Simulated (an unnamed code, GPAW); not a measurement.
## Ballistic transport through a Nb chain with one Sn atom in line, cheap and dear

Aim: T(E), conductance and thermopower of a Nb chain with one Sn atom in line, and what cheaper settings cost in accuracy.

Program: GPAW 26.7.0 and the unnamed code. Level of theory: unnamed-code plane waves; Landauer transmission by layers, zero bias, in the first sound run; inputs show where later runs differ. Results are calculated unless marked as measured.

**1. Set-up**

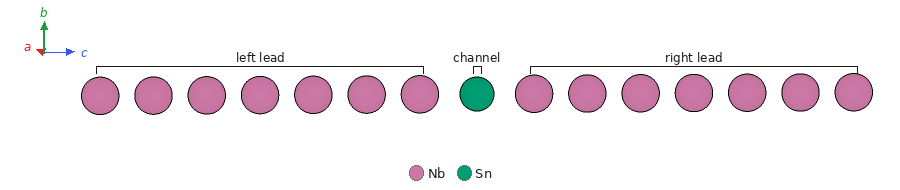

The starting structure, seen from the side, with the c axis across the page (niobium pink, tin teal).

The cell holds 15 atoms: 14 Nb and 1 Sn. Its edges and angles: a = 9.000 Å, b = 9.000 Å, c = 35.585 Å, α = 90.0°, β = 90.0°, γ = 90.0°. Regions: left lead, 7 atoms (7 Nb); channel, 1 atom (1 Sn); right lead, 7 atoms (7 Nb). Vacuum lies along a and b. The structure is stacked along c, and the current runs across the ab planes.

**2. Plane-wave reference (PBE)**

Plane waves give the reference curve, free of the bias of atom-centred orbitals.

input.yaml

```yaml
crystal:
  lattice:
    - [9.0, 0.0, 0.0]
    - [0.0, 9.0, 0.0]
    - [0.0, 0.0, 35.5852]
  atoms:
    - { symbol: Nb, position: [0.5, 0.5, 0.0330193451] }
    - { symbol: Nb, position: [0.5, 0.5, 0.0990580354] }
    - { symbol: Nb, position: [0.5, 0.5, 0.1650967256] }
    - { symbol: Nb, position: [0.5, 0.5, 0.2311354158] }
    - { symbol: Nb, position: [0.5, 0.5, 0.2971741061] }
    - { symbol: Nb, position: [0.5, 0.5, 0.3632127963] }
    - { symbol: Nb, position: [0.5, 0.5, 0.4292514866] }
    - { symbol: Sn, position: [0.5, 0.5, 0.5] }
    - { symbol: Nb, position: [0.5, 0.5, 0.5707485134] }
    - { symbol: Nb, position: [0.5, 0.5, 0.6367872037] }
    - { symbol: Nb, position: [0.5, 0.5, 0.7028258939] }
    - { symbol: Nb, position: [0.5, 0.5, 0.7688645842] }
    - { symbol: Nb, position: [0.5, 0.5, 0.8349032744] }
    - { symbol: Nb, position: [0.5, 0.5, 0.9009419646] }
    - { symbol: Nb, position: [0.5, 0.5, 0.9669806549] }
kpoints:
  mp_grid: { grid: [1, 1, 2] }
hamiltonian:
  xc: pbe
scf:
  occupations: { method: fermi_dirac, width: 0.1 }
output:
  transmission:
    leads: [[0, 1]]
    e_range: [-2, 2]
    de: 0.05
    kmesh: [1, 1]
    reduced_basis: true
  write_potential: true
  write_density: true
  volumetric_format: npy
  elf: true
```

The run is started by

```console
$ dft run input.yaml --threads 2 --pin off --max-ram 4096MiB --backend cpu --events-out ev --progress --plain --runs-dir out
```

Numbers of over 12 decimals in the logs are rounded to 6 here.

The program printed:

```text
Engine: dft, aarch64-unknown-linux-gnu
Pseudopotentials: kind: paw
Pseudopotential: Nb, paw, valence charge 13, recommended cutoff 420 eV (normal), Nb.paw
Pseudopotential: Sn, paw, valence charge 14, recommended cutoff 420 eV (normal), Sn.paw
Functional definition: PBE
  parameter kappa = 0.804
  parameter beta = 0.066725
  exchange = pbe_x(kappa = kappa, mu = beta*pi^2/3)
  correlation = pbe_c(beta = beta)
Crystal: 15 atoms, lattice volume = 2882.401 Å³
Basis set: ecut = 420 eV, 56227 PW (Γ)
Bands: 118, of which v1, the nominal top of the filled ones, is band 98 counted from 1 (97 counted from 0)
Symmetry: 16 space group operations
Space group: P4/mmm (ITA 123), of the structure as read, at distance tolerance 1.4e-4 Å
k-points: 2
Non-local potential: Nb, projectors of the file, l = 0: 3, l = 1: 2, l = 2: 2, l = 3: 1
Non-local potential: Sn, projectors of the file, l = 0: 2, l = 1: 2, l = 2: 2, l = 3: 2
PAW form: soft (Blöchl's): semilocal exchange-correlation on the pseudo side does not see the compensation charge
PAW one-centre angular grid: Nb, 590 points (default); XC on 64 Gauss nodes
PAW one-centre angular grid: Sn, 590 points (default); XC on 64 Gauss nodes
Initial density: superposition of atomic densities (neutral atoms: chi_scale 0, normalization atom), corrected by the library's trained network
Initial wavefunctions: pseudopotential atomic-orbital guess
Functional: x = pbe(κ = 0.804, μ = 0.219515), c = pbe(β = 0.066725)
SCF iter   1: F=—  HF=-69693.408759 eV  |F-HF|=—  |Δ(HF+E_count)|=         —  Δρ=8.93e-3  dr2=2.55e1  ethr=1.77e-3  ⟨swp⟩=7.5  Hψ=957  notcnv=0
preconditioner: auto → LDOS  [metal: Δε(μ)=0.110 eV  Ē_g=1.867 eV  σ=0.100 eV  W_gap=0.27  n_scr=278 (ndim 8)  ℏωp=5.9 eV  f_vac=0.692  D(μ)=38.82/eV (n_scr^D=156)  β→1.0]
SCF iter   2: F=—  HF=-69693.072729 eV  |F-HF|=—  |Δ(HF+E_count)|=   3.36e-1  Δρ=5.14e-3  dr2=2.79e0  ethr=1.77e-3  ⟨swp⟩=3.0  Hψ=387  notcnv=0
SCF iter   3: F=—  HF=-69692.890537 eV  |F-HF|=—  |Δ(HF+E_count)|=   1.82e-1  Δρ=9.31e-4  dr2=1.27e-1  ethr=1.43e-3  ⟨swp⟩=1.5  Hψ=268  notcnv=0
SCF iter   4: F=—  HF=-69692.889827 eV  |F-HF|=—  |Δ(HF+E_count)|=   7.11e-4  Δρ=3.84e-4  dr2=1.37e-2  ethr=6.47e-5  ⟨swp⟩=2.0  Hψ=339  notcnv=0
SCF iter   5: F=—  HF=-69692.889028 eV  |F-HF|=—  |Δ(HF+E_count)|=   7.99e-4  Δρ=1.81e-4  dr2=4.33e-3  ethr=6.99e-6  ⟨swp⟩=2.0  Hψ=331  notcnv=0
SCF iter   6: F=—  HF=-69692.889128 eV  |F-HF|=—  |Δ(HF+E_count)|=   1.01e-4  Δρ=1.33e-4  dr2=6.95e-4  ethr=2.21e-6  ⟨swp⟩=2.0  Hψ=297  notcnv=0
SCF iter   7: F=—  HF=-69692.889224 eV  |F-HF|=—  |Δ(HF+E_count)|=   9.53e-5  Δρ=5.10e-5  dr2=1.25e-4  ethr=3.55e-7  ⟨swp⟩=3.0  Hψ=363  notcnv=0
SCF iter   8: F=—  HF=-69692.889218 eV  |F-HF|=—  |Δ(HF+E_count)|=   5.54e-6  Δρ=1.59e-5  dr2=2.53e-5  ethr=6.38e-8  ⟨swp⟩=2.0  Hψ=328  notcnv=0
SCF iter   9: F=—  HF=-69692.889985 eV  |F-HF|=—  |Δ(HF+E_count)|=   7.67e-4  Δρ=8.05e-6  dr2=7.00e-6  ethr=1.29e-8  ⟨swp⟩=2.0  Hψ=329  notcnv=0
SCF iter  10: F=—  HF=-69692.889985 eV  |F-HF|=—  |Δ(HF+E_count)|=   1.26e-7  Δρ=3.14e-6  dr2=8.47e-7  ethr=3.57e-9  ⟨swp⟩=2.5  Hψ=338  notcnv=0
SCF iter  11: F=-69692.889985 eV  HF=-69692.889985 eV  |F-HF|=2.39e-8  |Δ(HF+E_count)|=   1.64e-8  Δρ=1.01e-6  dr2=8.85e-8  ethr=5.10e-11  ⟨swp⟩=7.0  Hψ=678  notcnv=0
SCF 1 converged in 11 iterations: F = -69692.889985 eV  dr2 = 8.85e-8
  greatest PAW one-centre occupation: 0.998 electrons in one spin orbital (limit 2), on the Nb atom at site 8 (counted from 0), in its partial waves of l = 0
transmission: 7 of 65 steps passed
transmission: 13 of 65 steps passed
[...]
transmission: 65 of 65 steps passed
WARN: The input density's exchange-correlation potential varies sharply where the density is thin. Do not read a vacuum level from v_tot or v_xc, or from such a field of the output density. On a cell that repeats whose density bears no net charge and no dipole along the vacuum's axis use v_es (v_loc + v_h of the components); under efield.dipole_correction with no amplitude use v_es + v_field, which holds any external [...]
SCF converged after 11 iterations
the last check of whether an eigenvalue changes by more than its tolerance under the output density was not made (no_room)
Free energy (F): -69692.889985 eV
Harris-Foulkes:  -69692.889985 eV  (|F-HF|=2.39e-8)
Internal energy: -69691.477140 eV  (E = F + TS)
E sigma→0 (E₀):  -69692.183562 eV
Entropy (-TS):   -1.412845 eV (-94.190 meV/atom)
Fermi energy:    -2.002741 eV
--- Per-component energies (eV) ---
  E_band       = -4833.825272
  E_kinetic    = 5694.439494
  E_local      = -44023.607172  (includes V_loc(G=0)·N_el)
  E_nonlocal   = 1718.447340
  E_hartree    = 18331.596992
  E_xc         = -2783.282309
  E_vxc        = -3000.171293  (∫ρ·V_xc dr)
  E_paw        = -47184.115353  (= ΣΔE_a)
  E_vpaw       = -1886.143818  (= ΣTr[D̂ρ^β])
  E_aug_tail   = 0.000101  (compensation charges beyond the density's cutoff)
  E_ewald      = -1444.956232
  E_smearing   = -1.412845  (= −TS)
  E_closure    = -0.000000  (closes the sum)
  Σ components = -69692.889985   (vs F -69692.889985, Δ=0.00e0)
--- Band table (eV) ---
  k-point 0: bands = [... 94 lower, -2.1047, -2.0964, -2.0512, -1.9629, -1.9548, -1.9173, -1.9173, -1.9148, ... 16 higher]
  k-point 1: bands = [... 94 lower, -2.2190, -2.1524, -2.1087, -2.1001, -1.9573, -1.9497, -1.7862, -1.7790, ... 16 higher]
--- Transmission ---
  basis      : 717 plane waves across, 65 finite elements along
  points     : 1, standing for a mesh of 1 x 1
  energies   : 81 from -2.000000 to 2.000000 eV about the Fermi level, 0.050000 eV apart; the leads are filled to 0.000000 eV, and channels, transmission and decay are at 0.000000 eV
  crystal 0  : Nb1, at the sites [0, 1], period 2.3500 Å, over 32.90 Å; its Hamiltonian steps by up to 1.4 meV
    offset         : up to 0.0000 Å between an atom of the period and one for which it stands
    channels       : 6.000000e0 a spin
    conductance    : none, the energies end too early or step too widely for 300 K: set another output.transmission.e_range or a lower de, or, where they end at an eighth of basis.ecutwfc, a higher one
  junction   : crystal 0 to crystal 0, 0.70 to 33.93 Å
    transmission   : 2.741273e0 a spin
    conductance    : none, the energies end too early or step too widely for 300 K: set another output.transmission.e_range or a lower de, or, where they end at an eighth of basis.ecutwfc, a higher one
```

Elapsed: 43 min, on 2 threads of Arm Neoverse V2, shared host; peak memory 3.4 GiB; 74 min of CPU time.

Numbers from this step:

```yaml
free_energy: -69692.8900 eV
smearing_term_ts: 1.413 eV
symmetry_operations: 16
lead_level: 0 eV from the Fermi level
transmission_at_the_fermi_level_one_spin: 2.741
open_channels_of_the_lead_at_the_fermi_level_one_spin: 6
step_of_the_potential_along_the_lead: 1.4 meV
offset_of_the_lead: 0 Å
```

One spin. The transmission, zone mean by energy, zero at the Fermi level:

| energy (eV) | transmission, zone mean |
| --- | --- |
| -2.0000 | 1.21 |
| -1.7500 | 1.37 |
| -1.5000 | 1.58 |
| -1.2500 | 1.73 |
| -1.0000 | 1.94 |
| -0.7500 | 2.24 |
| -0.5000 | 2.51 |
| -0.2500 | 2.67 |
| 0.0000 | 2.74 |
| 0.0500 | 2.74 |
| 0.2500 | 2.68 |
| 0.5000 | 2.45 |
| 0.7500 | 2.11 |
| 1.0000 | 1.78 |
| 1.2500 | 1.46 |
| 1.5000 | 1.11 |
| 1.7500 | 0.682 |
| 2.0000 | 0.610 |

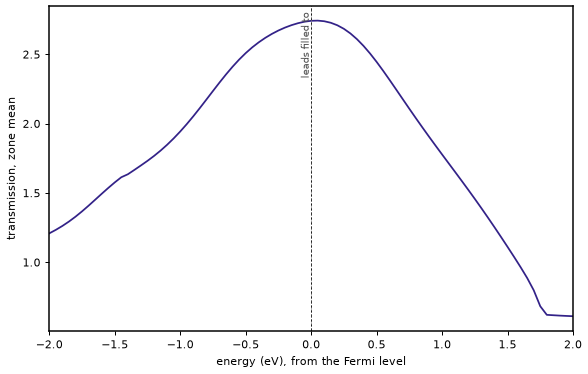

Transmission, zone mean against energy.

One spin. Table of open channels, zone mean by energy, zero at the Fermi level:

| energy (eV) | open channels, zone mean |
| --- | --- |
| -2.0000 | 3 |
| -1.7500 | 3 |
| -1.5000 | 3 |
| -1.2500 | 4 |
| -1.0000 | 4 |
| -0.7500 | 4 |
| -0.5000 | 4 |
| -0.2500 | 6 |
| 0.0000 | 6 |
| 0.2500 | 6 |
| 0.5000 | 6 |
| 0.7500 | 6 |
| 1.0000 | 6 |
| 1.2500 | 6 |
| 1.5000 | 6 |
| 1.7500 | 6 |
| 2.0000 | 2 |

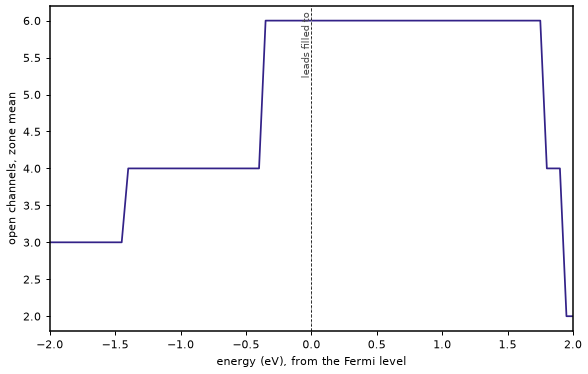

Open channels, zone mean, plotted against energy.

Crystal 0, spin -, k parallel (0, 0); distinct values, listed up to 1.5 1/Å. Table of Im kz of the slowest decaying states by energy, zero at the Fermi level:

| energy (eV) | decay 1 (Å⁻¹) | decay 2 (Å⁻¹) | decay 3 (Å⁻¹) | decay 4 (Å⁻¹) |
| --- | --- | --- | --- | --- |
| -2.0000 | 0.412 | 0.773 | 0.777 | 1.12 |
| -1.7500 | 0.313 | 0.715 | 0.719 | 1.09 |
| -1.5000 | 0.161 | 0.650 | 0.654 | 1.06 |
| -1.2500 | 0.576 | 0.580 | 1.02 | 1.15 |
| -1.0000 | 0.488 | 0.493 | 0.989 | 1.12 |
| -0.7500 | 0.378 | 0.383 | 0.953 | 1.09 |
| -0.5000 | 0.210 | 0.219 | 0.916 | 1.06 |
| -0.2500 | 0.877 | 1.02 | 1.15 | 1.28 |
| 0.0000 | 0.836 | 0.991 | 1.12 | 1.25 |
| 0.2500 | 0.792 | 0.957 | 1.09 | 1.23 |
| 0.5000 | 0.744 | 0.922 | 1.06 | 1.20 |
| 0.7500 | 0.693 | 0.885 | 1.02 | 1.17 |
| 1.0000 | 0.635 | 0.847 | 0.990 | 1.14 |
| 1.2500 | 0.568 | 0.807 | 0.955 | 1.11 |
| 1.5000 | 0.482 | 0.764 | 0.919 | 1.08 |
| 1.7500 | 0.332 | 0.720 | 0.881 | 1.05 |
| 2.0000 | 0.143 | 0.143 | 0.274 | 0.672 |

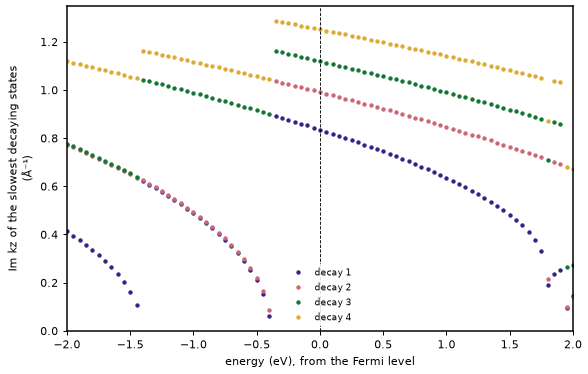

Im kz of the slowest decaying states, plotted against energy.

Crystal 0, spin -, k parallel (0, 0). Re kz of states that move upwards against energy, zero at the Fermi level:

| energy (eV) | channel 1 (Å⁻¹) | channel 2 (Å⁻¹) | channel 3 (Å⁻¹) | channel 4 (Å⁻¹) | channel 5 (Å⁻¹) | channel 6 (Å⁻¹) |
| --- | --- | --- | --- | --- | --- | --- |
| -2.000 | -1.03 | -1.03 | 0.296 | - | - | - |
| -1.500 | -0.908 | -0.908 | 0.358 | - | - | - |
| -1.000 | -0.808 | -0.808 | 0.346 | 0.413 | - | - |
| -0.500 | -0.718 | -0.718 | 0.462 | 0.517 | - | - |
| 0.000 | -0.634 | -0.634 | 0.402 | 0.406 | 0.509 | 0.646 |
| 0.500 | -0.549 | -0.549 | 0.554 | 0.628 | 0.630 | 0.756 |
| 1.000 | -0.456 | -0.456 | 0.597 | 0.816 | 0.817 | 0.854 |
| 1.500 | -0.324 | -0.324 | 0.639 | 0.946 | 1.01 | 1.01 |
| 2.000 | 0.680 | 1.04 | - | - | - | - |

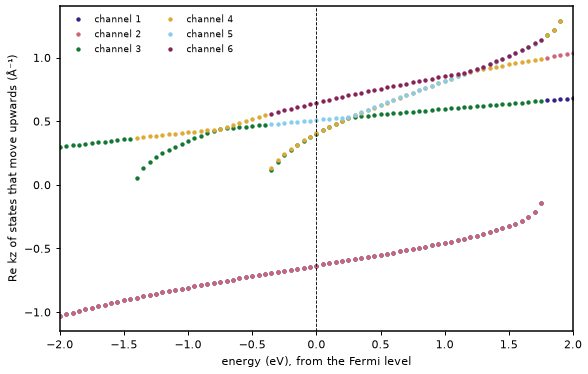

Re kz of states that move upwards against energy.

The electrostatic potential energy of an electron (with the applied field's), less the Fermi level, planar mean oscillates, so the rows of the table below give means over windows of 2.37 Å about each position, cut where the curve ends. Its first 14 maxima inside the range that stand out by 2 % of the span (Å: eV): 2.4: 3.64, 4.7: 3.65, 7.1: 3.63, 9.3: 3.65, 11.7: 3.64, 14.1: 3.69, 16.6: 3.77, 17.8: 3.48, 19.0: 3.77, 21.5: 3.69, 23.9: 3.64, 26.2: 3.65, 28.5: 3.63, 30.8: 3.65. Its first 14 minima: 1.2: 1.49, 3.6: 1.50, 5.9: 1.50, 8.2: 1.52, 10.5: 1.49, 12.9: 1.54, 15.3: 1.41, 17.2: 3.23, 18.4: 3.23, 20.3: 1.41, 22.7: 1.54, 25.1: 1.49, 27.4: 1.52, 29.7: 1.50.

Electrostatic potential energy of an electron (with the applied field's), less the Fermi level, planar mean against z; means over each step:

| z (Å) | electrostatic potential energy of an electron (with the applied field's), less the Fermi level, planar mean (eV) |
| --- | --- |
| 1.19 | 2.63 |
| 3.56 | 2.63 |
| 5.93 | 2.63 |
| 8.29 | 2.63 |
| 10.67 | 2.63 |
| 13.04 | 2.67 |
| 15.41 | 2.60 |
| 17.77 | 3.43 |
| 20.14 | 2.60 |
| 22.52 | 2.67 |
| 24.89 | 2.63 |
| 27.25 | 2.63 |
| 29.62 | 2.63 |
| 32.00 | 2.63 |
| 34.37 | 2.58 |

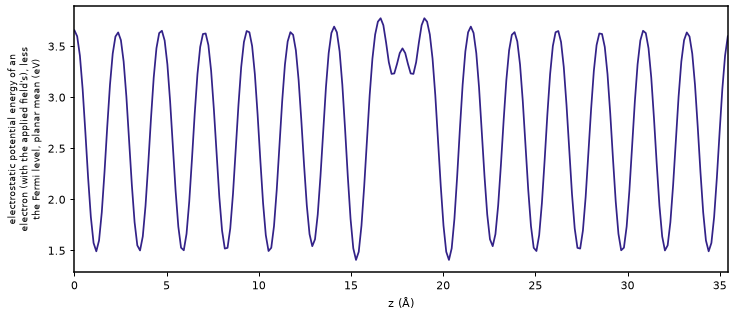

Electrostatic potential energy of an electron (with the applied field's), less the Fermi level, planar mean, plotted against z.

The valence density, planar mean oscillates, so the rows of the table below give means over windows of 2.37 Å about each position, cut where the curve ends. Its first 14 maxima inside the range that stand out by 2 % of the span (Å: e/Å³): 1.2: 0.118, 3.6: 0.118, 5.9: 0.117, 8.2: 0.117, 10.5: 0.117, 12.9: 0.118, 15.3: 0.116, 17.8: 0.161, 20.3: 0.116, 22.7: 0.118, 25.1: 0.117, 27.4: 0.117, 29.7: 0.117, 32.0: 0.118. Its minima: 2.4: 0.0268, 4.7: 0.0272, 7.1: 0.0271, 9.3: 0.0272, 11.7: 0.0270, 14.1: 0.0274, 16.5: 0.0220, 19.1: 0.0220, 21.5: 0.0274, 23.9: 0.0270, 26.2: 0.0272, 28.5: 0.0271, 30.8: 0.0272, 33.2: 0.0268.

The valence density, planar mean by z; means over each step:

| z (Å) | valence density, planar mean (e/Å³) |
| --- | --- |
| 1.19 | 0.0679 |
| 3.56 | 0.0680 |
| 5.93 | 0.0679 |
| 8.29 | 0.0680 |
| 10.67 | 0.0679 |
| 13.04 | 0.0682 |
| 15.41 | 0.0662 |
| 17.77 | 0.0726 |
| 20.14 | 0.0661 |
| 22.52 | 0.0682 |
| 24.89 | 0.0679 |
| 27.25 | 0.0680 |
| 29.62 | 0.0679 |
| 32.00 | 0.0680 |
| 34.37 | 0.0700 |

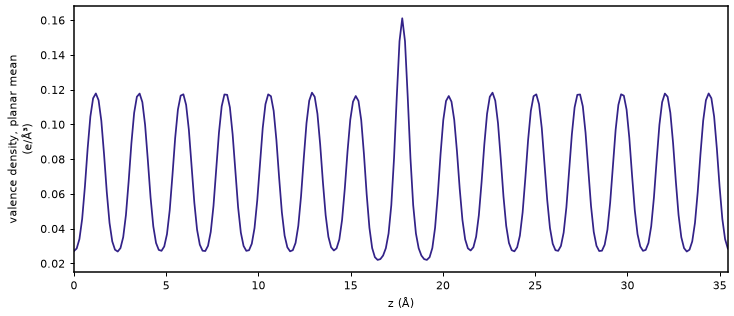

Valence density, planar mean against z.

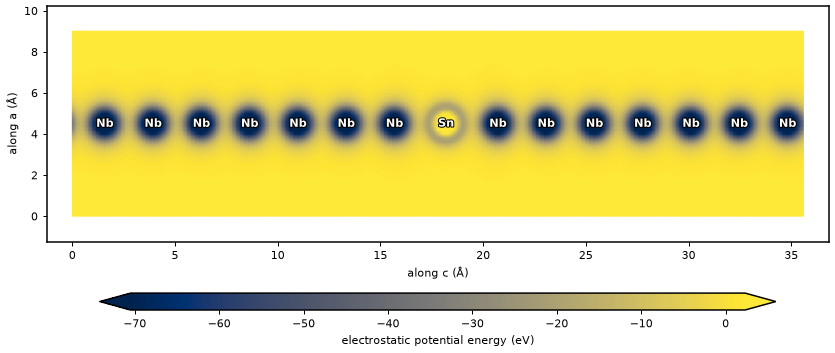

Electrostatic potential energy in the ca plane at fractional y = 0.500, with atoms of Nb and Sn within 0.2 Å of it. With pseudopotentials it is smooth inside the atoms' cores, unlike the true potential.

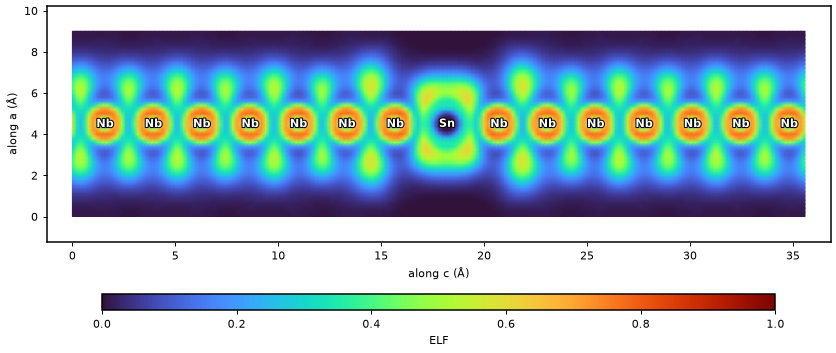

ELF in the ca plane at fractional y = 0.500, with atoms of Nb and Sn within 0.2 Å of it. It is the smooth field of the valence electrons, not physical close to the nuclei.

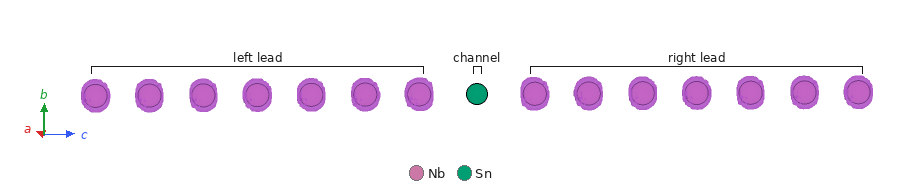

Surface of ELF = 0.7.

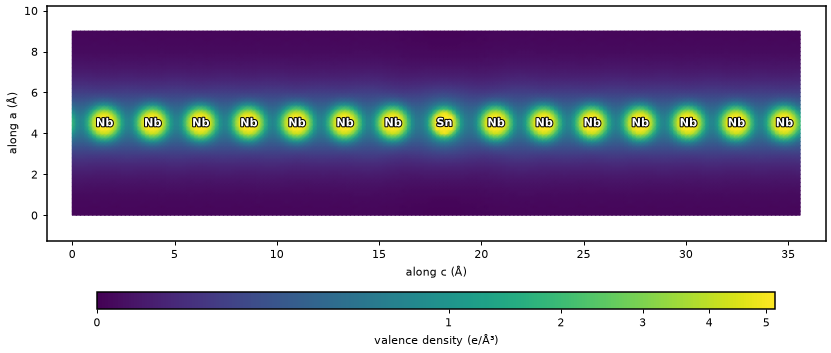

Valence density in the ca plane at fractional y = 0.500, with atoms of Nb and Sn within 0.2 Å of it. It is the smooth field of the valence electrons, not physical close to the nuclei. The colour scale is stretched toward low values.

T at the Fermi level is 2.74 of 6 open channels a spin.

[end of part 1 of 3]

[Logs are printed without paths, hosts, clocks, repeated set-up lines and the standing remarks that a program may print on its own settings, such as how far it seeks lower states.]

[Hosts, paths, dates, database ids (printed as entryN), source tags and the programs' standing remarks are cut or masked in the printed files.]
